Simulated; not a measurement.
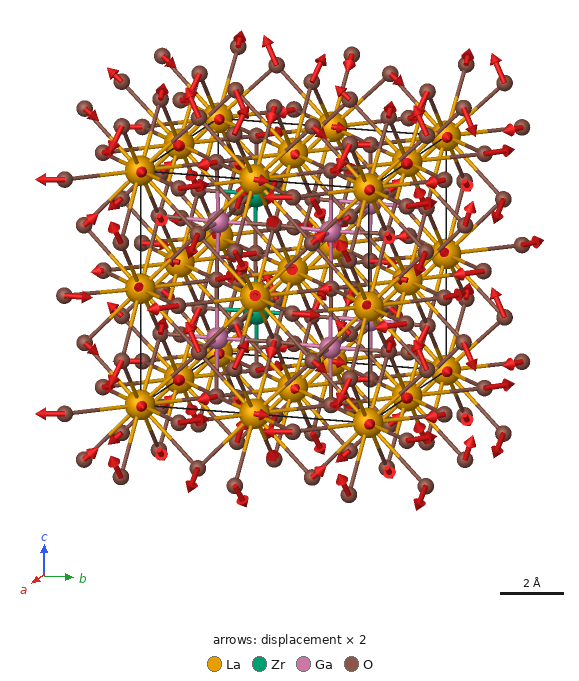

This is a relaxation of a defect cell of composition La8Zr2Ga6O24. The starting structure is drawn; red arrows show the displacements, magnified 2 times.

The picture is a ball-and-stick view of the cell of the calculation, seen slightly off an axis.

Method: DFT, PBEsol, PAW, plane waves.

Input
```yaml
crystal:
  lattice:
    - [7.729308, 0.000000, 0.000000]
    - [0.000000, 7.729308, 0.000000]
    - [0.000000, 0.000000, 7.729308]
  atoms:
    - { symbol: La, position: [0.000005, 0.997474, 0.000847] }
    - { symbol: La, position: [0.998396, 0.998350, 0.496735] }
    - { symbol: La, position: [0.999416, 0.498844, 0.001260] }
    - { symbol: La, position: [0.997828, 0.501558, 0.500125] }
    - { symbol: La, position: [0.499240, 0.998374, 0.002532] }
    - { symbol: La, position: [0.501673, 0.000563, 0.497785] }
    - { symbol: La, position: [0.503036, 0.498186, 0.002528] }
    - { symbol: La, position: [0.503642, 0.498196, 0.501738] }
    - { symbol: Zr, position: [0.247990, 0.251871, 0.252088], spin: 0.167 }
    - { symbol: Zr, position: [0.250060, 0.249776, 0.753621], spin: 0.167 }
    - { symbol: Ga, position: [0.249893, 0.752742, 0.251705] }
    - { symbol: Ga, position: [0.250017, 0.752243, 0.749476] }
    - { symbol: Ga, position: [0.753332, 0.252454, 0.250068] }
    - { symbol: Ga, position: [0.751275, 0.257489, 0.746192] }
    - { symbol: Ga, position: [0.753305, 0.747703, 0.247444] }
    - { symbol: Ga, position: [0.749132, 0.748184, 0.741932] }
    - { symbol: O, position: [0.246849, 0.251925, 0.999319], spin: 0.167 }
    - { symbol: O, position: [0.249771, 0.248369, 0.499102], spin: 0.167 }
    - { symbol: O, position: [0.249030, 0.751757, 0.999607] }
    - { symbol: O, position: [0.248274, 0.750039, 0.503829] }
    - { symbol: O, position: [0.752984, 0.248106, 0.000892] }
    - { symbol: O, position: [0.750419, 0.247603, 0.498150] }
    - { symbol: O, position: [0.748982, 0.749612, 0.001578] }
    - { symbol: O, position: [0.752399, 0.751578, 0.499535] }
    - { symbol: O, position: [0.001356, 0.256414, 0.246376], spin: 0.167 }
    - { symbol: O, position: [0.998232, 0.250025, 0.748992], spin: 0.167 }
    - { symbol: O, position: [0.003045, 0.755442, 0.247653] }
    - { symbol: O, position: [0.003416, 0.753101, 0.749652] }
    - { symbol: O, position: [0.498952, 0.245653, 0.250669], spin: 0.167 }
    - { symbol: O, position: [0.503414, 0.253769, 0.751400], spin: 0.167 }
    - { symbol: O, position: [0.503793, 0.747964, 0.249857] }
    - { symbol: O, position: [0.494806, 0.744657, 0.748704] }
    - { symbol: O, position: [0.253228, 0.003972, 0.246915], spin: 0.167 }
    - { symbol: O, position: [0.249485, 0.998373, 0.749543], spin: 0.167 }
    - { symbol: O, position: [0.252684, 0.496297, 0.249562], spin: 0.167 }
    - { symbol: O, position: [0.248679, 0.497889, 0.749462], spin: 0.167 }
    - { symbol: O, position: [0.750164, 0.002426, 0.249648] }
    - { symbol: O, position: [0.751894, 0.995751, 0.752432] }
    - { symbol: O, position: [0.745861, 0.499635, 0.251692] }
    - { symbol: O, position: [0.750588, 0.500787, 0.751350] }
  symmetry: { detect: false }
kpoints:
  mp_grid: { grid: [1, 1, 1], shift: [0.25, 0.25, 0.25] }
hamiltonian:
  xc: pbesol
magnetization:
  spin_polarized: true
scf:
  occupations: { method: fermi_dirac, width: 0.01 }
relax:
  f_tol: 0.03
  max_steps: 80
  escape_saddle: false
  adjacent_minimum: "off"
output:
  forces: true
  eigenvalues: true
  populations: true
```

Command:
```bash
dft run in.yaml --threads 7 --pin off --max-ram 13300MiB --runs-dir r --events-out ev --progress --plain
```

Q: Which element moves most?

A: Oxygen: up to 0.59 Å, against 0.26 Å for lanthanum.

Q: Describe the change and its energy.

A: The largest move is that of O18, 0.59 Å roughly along [1 −1 0]. By element the largest moves are O 0.59 Å, La 0.26 Å, Ga 0.06 Å, Zr 0.03 Å. The lattice vectors keep their values. Near-neighbour distances that change, for instance: La4–O18 2.761 → 3.462 Å, La3–O25 2.665 → 3.363 Å, La5–O17 2.765 → 3.461 Å, La6–O29 2.690 → 3.363 Å. Among the angles between lasting bonds that change: Zr9–O17–Zr10 178.9° → 145.7°, Zr10–O34–Ga12 179.1° → 150.2°, Zr10–O30–Ga14 179.3° → 151.8°. The energy falls by 4.314 eV per cell of the calculation in 16 accepted moves (20 points after the start). The largest force component goes from 4.4 to 0.0095 eV/Å. The line search rejected the trial steps at points 6, 8, 16, 19 of the run, counted from 0. The program noted that the starting moments weren't kept. The run took 4.5 min on 7 threads of Arm Neoverse-V2, peak memory 1.8 GiB.

Limits of the set-up: the periodic images lie only 7.7 Å apart, so the values are limited by the cell's size.
